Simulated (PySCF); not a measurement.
C₄H₆GeO₂Si, SMILES O=CC(=O)C#[C][GeH2][SiH3], singlet, geometry in Å:

```xyz
14

O      2.9695    -0.0522    -1.7520
C      3.3842    -0.5168    -0.7302
C      2.5751    -0.6720     0.5608
O      3.0417    -1.2674     1.5065
C      1.2898    -0.0664     0.4994
C      0.2122     0.4796     0.3905
Ge    -1.5175     1.2524     0.1880
Si    -3.1078    -0.3992    -0.3253
H      4.4151    -0.9018    -0.6164
H     -1.6831     1.9999     1.4874
H     -1.2698     2.3403    -0.8252
H     -2.9238    -0.8363    -1.7081
H     -2.9404    -1.5304     0.5853
H     -4.4459     0.1700    -0.1626
```

Vertical TDDFT excitations, PBE0/def2-SVPD, PySCF, at a GFN2-xTB geometry (no frequency check), gas phase.

Question: Where does it absorb, and how strongly?

Answer: The lowest singlet lies at 2.60 eV (477 nm, f = 0.000); the brightest of the first 8 is S4 at 4.51 eV (275 nm), f = 0.212, mainly HOMO−1 → LUMO (59 %). 1 singlet level lies below 3.1 eV (beyond 400 nm), with f below 0.001, so absorption there is weak.


```tsv
state	E (eV)	λ (nm)	f	main character
S1	2.60	477	0.000	HOMO → LUMO (97 %)
S2	3.74	331	0.001	HOMO−2 → LUMO (56 %)
S3	4.26	291	0.001	HOMO−3 → LUMO (81 %)
S4	4.51	275	0.212	HOMO−1 → LUMO (59 %)
S5	5.35	232	0.001	HOMO → LUMO+1 (83 %)
S6	5.66	219	0.006	HOMO−4 → LUMO (95 %)
S7	6.00	207	0.000	HOMO−5 → LUMO (83 %)
S8	6.11	203	0.000	HOMO−1 → LUMO+1 (45 %)
```

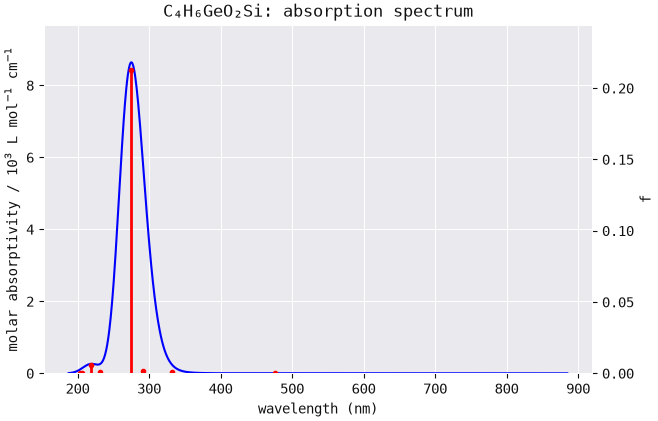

Only the first 8 singlet excitations are included; each is broadened by a Gaussian of 1/e half-width 0.40 eV. Sticks give oscillator strengths (right axis).

Note: the tight-binding geometry is rougher than a DFT one and adds to the error; one conformer of a flexible molecule; core orbitals are frozen in the response.

Cost: the TDDFT PBE0/def2-SVPD run behind this (14 atoms in its input) needed 92 s (wall time) on one thread of Arm Neoverse N1, with a peak memory of 0.95 GiB. The host was shared with other jobs.
